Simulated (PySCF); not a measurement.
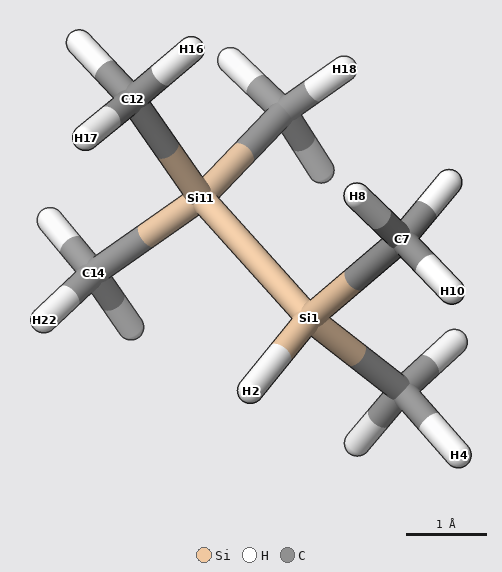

Starting structure of C$_{5}$H$_{16}$Si$_{2}$. The picture is a stick view, seen from a free direction.

The start comes from GFN2-xTB. Its atoms were then displaced at random by about 0.03 Å.

Theory: PBE0-D3(BJ)/def2-SVP geometry optimisation, gas phase (PySCF 2.14.0, density-fitted response routines).

```xyz
23

Si    0.7056    1.0195    0.7551
H     0.7119    1.1816    2.2107
C     2.3783    1.1385    0.0704
H     3.0629    2.0427    0.4207
H     2.4607    1.1183   -1.0212
H     2.9907    0.2993    0.4367
C    -0.1974    2.6799    0.1475
H    -1.1882    2.7672    0.5290
H    -0.3061    2.7304   -0.8785
H     0.2987    3.5715    0.4906
Si   -0.4991   -0.8267    0.0197
C    -2.3337   -0.7078    0.3596
C    -0.3456   -1.0582   -1.9205
C     0.1354   -2.3796    0.8870
H    -2.8896   -1.6331    0.0054
H    -2.7978    0.1825   -0.1454
H    -2.5418   -0.5621    1.3952
H    -0.6765   -0.2292   -2.4402
H     0.7795   -1.2287   -2.1507
H    -0.8585   -1.9579   -2.2176
H     1.1952   -2.5285    0.6424
H     0.0820   -2.3810    1.9149
H    -0.3094   -3.2490    0.4673
```

> Predict the outcome.

The largest move after the best rigid fit is that of H9, 0.17 Å. By element the largest moves are H 0.17 Å, Si 0.11 Å, C 0.11 Å. Some distances before and after: Si1–C7 1.985 → 1.891 Å, C3–H4 1.187 → 1.102 Å, Si1–C3 1.811 → 1.891 Å, Si11–C13 1.960 → 1.891 Å. Among the angles between lasting bonds that change: H4–C3–H6 99.3° → 107.9°, Si1–C3–H4 118.1° → 111.4°, H2–Si1–C7 102.3° → 108.5°. After 6 geometry steps the energy has fallen by 0.975 eV. Cost: 99 s on 2 threads of Intel(R) Xeon(R) Platinum 8259CL CPU @ 2.50GHz (shared host).

History of the run:

| step | E − E(0), eV |
| --- | --- |
| 0 | 0.0000 |
| 1 | -0.9164 |
| 2 | -0.9654 |
| 3 | -0.9731 |
| 4 | -0.9741 |
| 5 | -0.9749 |
| 6 | -0.9753 |

Final geometry:

```xyz
23

Si    0.6333    1.0924    0.7209
H     0.6393    1.1321    2.2245
C     2.4248    1.0553    0.1164
H     2.9821    1.9426    0.4563
H     2.4612    1.0316   -0.9843
H     2.9489    0.1624    0.4916
C    -0.2299    2.6487    0.0824
H    -1.2669    2.7050    0.4482
H    -0.2598    2.6489   -1.0186
H     0.2952    3.5604    0.4082
Si   -0.5035   -0.8333   -0.0044
C    -2.3417   -0.6921    0.4081
C    -0.2975   -0.9858   -1.8780
C     0.2173   -2.3668    0.8293
H    -2.8918   -1.5857    0.0703
H    -2.7903    0.1860   -0.0829
H    -2.4981   -0.5882    1.4933
H    -0.7019   -0.1020   -2.3961
H     0.7642   -1.0831   -2.1549
H    -0.8286   -1.8723   -2.2618
H     1.2918   -2.4728    0.6114
H     0.0993   -2.3145    1.9227
H    -0.2902   -3.2791    0.4757
```

The end point in the same view:

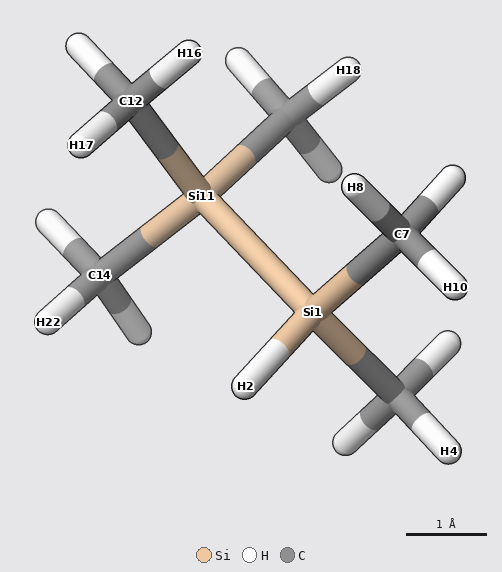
